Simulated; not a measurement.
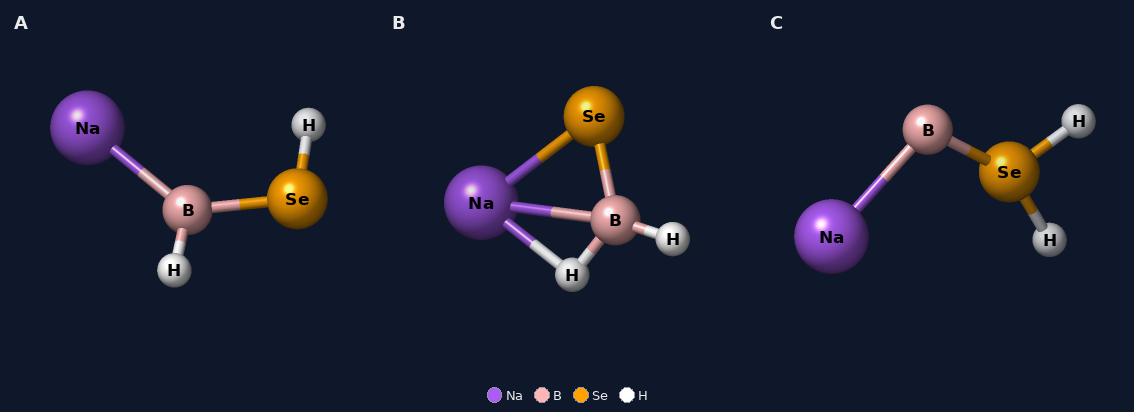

3 stationary structures of one formula. Geometries: PBE-D4/def2-SVP. Electronic energies: PBE-D4/def2-SVP, without zero-point energy. No frequency run is at hand to confirm each as a minimum.

Question: Rank them by energy, lowest first.

Answer: B is lowest (Cs); A lies 47.5 kcal/mol above it (Cs), C lies 125.9 kcal/mol above it (Cs).

Run times: 3 timed runs behind this (inputs of 5 atoms) took 25 to 73 s of wall time each, on 2 threads of Arm Neoverse N1. The hosts were shared, and the program was a development build.
